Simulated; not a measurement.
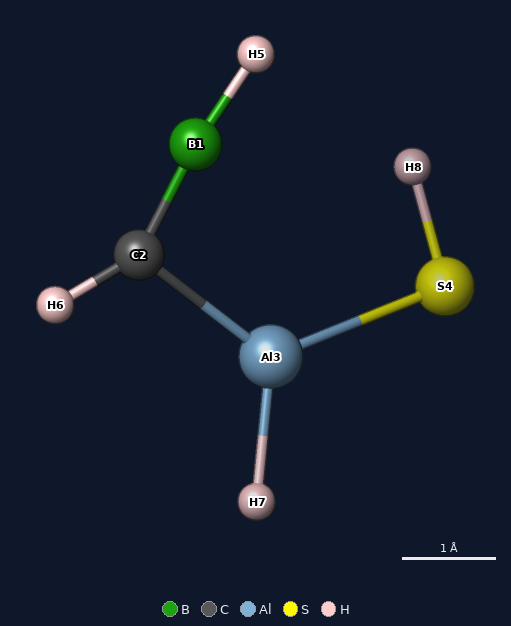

Fig. 1: The structure (ball-and-stick view, seen at a tilt; atoms are numbered from 1 in the order of the input). Sticks mark near contacts.

**Two runs on CH$_{4}$AlBS**

System: CH$_{4}$AlBS.
Method of the first run: RKS PBE-D4/def2-TZVPP.

The geometry comes from this level: PBE0-D4/def2-TZVP. Text and figures count atoms from 1; the logs count them from 0 in places.

### The input, the first run
```yaml
crystal:
  periodic: [false, false, false]
  atoms:
    - {symbol: B, position_ang: [-0.618745, 1.186061, -0.740165]}
    - {symbol: C, position_ang: [0.008687, 1.253368, 0.456721]}
    - {symbol: Al, position_ang: [0.660806, -0.556947, 0.679120]}
    - {symbol: S, position_ang: [-0.009451, -2.286291, -0.490583]}
    - {symbol: H, position_ang: [-1.137338, 0.975927, -1.774095]}
    - {symbol: H, position_ang: [0.336018, 1.931797, 1.228302]}
    - {symbol: H, position_ang: [1.762307, -0.860455, 1.767409]}
    - {symbol: H, position_ang: [-1.002286, -1.643449, -1.126709]}
basis:
  gaussian: {orbitals: def2-TZVPP}
hamiltonian: {xc: pbe, dispersion: d4}
```

Launched with:
```bash
dft run in.yaml --threads 2 --pin off --events-out ev --progress --plain --max-ram 4352MiB
```

Hardware: 2 threads of Arm Neoverse V1, 95 GiB of memory available, shared host.

### Output (the first run)
```
Functional definition: PBE
  parameter kappa = 0.804
  parameter beta = 0.06672455060314922
  exchange = pbe_x(kappa = kappa, mu = beta*pi^2/3)
  correlation = pbe_c(beta = beta)
1138 factors; their error is unknown
mean field evaluation 1: about -19188.0333 eV, gradient 7.2e1 eV
mean field evaluation 2: about -19156.3687 eV, gradient 1.1e2 eV
mean field evaluation 4: about -19199.6312 eV, gradient 1.9e1 eV
mean field evaluation 8: about -19200.6351 eV, gradient 1.7e-1 eV
mean field evaluation 16: about -19200.6232 eV, gradient 2.6e-4 eV
mean field -19200.62323581 eV, -705.6098892662 hartree, gradient 6.8e-5 eV, S^2 0.000000; 0 other end points of the search recorded, 0 dependent functions left out
reference -19200.62327996 eV, -705.6098908888 hartree; 22, 22 occupied and 180, 180 virtual orbitals, 1138 factors
Total energy: -19200.80758340 eV, -705.6166639153 hartree
```

For the second run the input was changed thus:
```diff
-    - {symbol: B, position_ang: [-0.618745, 1.186061, -0.740165]}
-    - {symbol: C, position_ang: [0.008687, 1.253368, 0.456721]}
-    - {symbol: Al, position_ang: [0.660806, -0.556947, 0.679120]}
-    - {symbol: S, position_ang: [-0.009451, -2.286291, -0.490583]}
-    - {symbol: H, position_ang: [-1.137338, 0.975927, -1.774095]}
-    - {symbol: H, position_ang: [0.336018, 1.931797, 1.228302]}
-    - {symbol: H, position_ang: [1.762307, -0.860455, 1.767409]}
-    - {symbol: H, position_ang: [-1.002286, -1.643449, -1.126709]}
+    - {symbol: B, position_ang: [-0.469170, 0.715567, -0.767169]}
+    - {symbol: C, position_ang: [0.046410, -0.344840, 0.102586]}
+    - {symbol: Al, position_ang: [0.289377, 1.731413, 0.711483]}
+    - {symbol: S, position_ang: [-0.009203, -2.090973, -0.134536]}
+    - {symbol: H, position_ang: [-1.031661, 0.667353, -1.809129]}
+    - {symbol: H, position_ang: [1.026543, 1.982207, 2.091718]}
+    - {symbol: H, position_ang: [0.569642, -0.230408, 1.077234]}
+    - {symbol: H, position_ang: [-0.649398, -2.052795, -1.313338]}
```

What does this change do to the results?

With the same method and basis, the second run lies 36.4 kcal/mol higher.

### Output (the second run)
```
Functional definition: PBE
  parameter kappa = 0.804
  parameter beta = 0.06672455060314922
  exchange = pbe_x(kappa = kappa, mu = beta*pi^2/3)
  correlation = pbe_c(beta = beta)
1138 factors; their error is unknown
mean field evaluation 1: about -19183.7212 eV, gradient 7.3e1 eV
mean field evaluation 2: about -19072.6277 eV, gradient 1.7e2 eV
mean field evaluation 4: about -19195.0344 eV, gradient 3.2e1 eV
mean field evaluation 8: about -19199.0674 eV, gradient 2.0e-1 eV
mean field evaluation 16: about -19199.0539 eV, gradient 1.2e-3 eV
mean field -19199.05391255 eV, -705.5522177001 hartree, gradient 2.8e-5 eV, S^2 0.000000; 0 other end points of the search recorded, 0 dependent functions left out
reference -19199.05395441 eV, -705.5522192383 hartree; 22, 22 occupied and 180, 180 virtual orbitals, 1138 factors
Total energy: -19199.22818636 eV, -705.5586221444 hartree
```

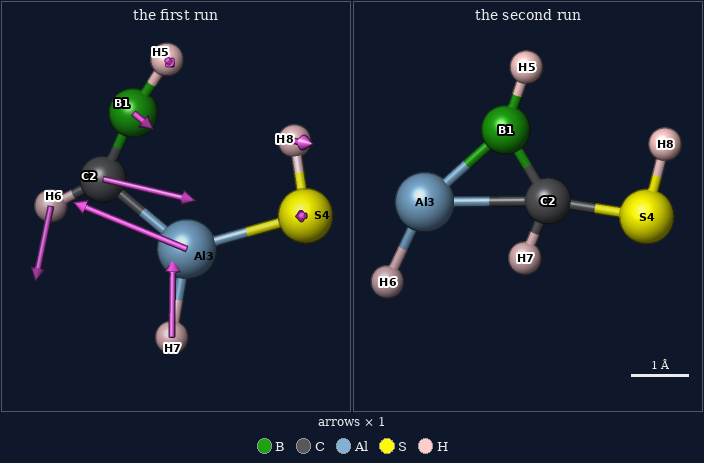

Fig. 2: The two input geometries at one scale (ball-and-stick view, seen at a tilt). The pink arrows on the first give the shifts of the atoms after the best rigid fit, at true length. Al3 moves most after the best rigid fit: 2.18 Å. Largest moves by element: Al 2.18 Å, C 1.70 Å, H 1.40 Å, B 0.47 Å, S 0.24 Å. Among the contacts that change: C2–H6 1.078 → 3.214 Å, C2–H7 3.043 → 1.112 Å, C2–S4 3.664 → 1.763 Å, Al3–S4 2.193 → 3.926 Å.

### The two runs side by side

| quantity | the first run | the second run |
| --- | --- | --- |
| outcome | converged | converged |
| total energy (hartree) | −705.616664 | −705.558622 |
| basis functions | 202 | 202 |
| wall time (shared host) | 2.6 s | 3.1 s |
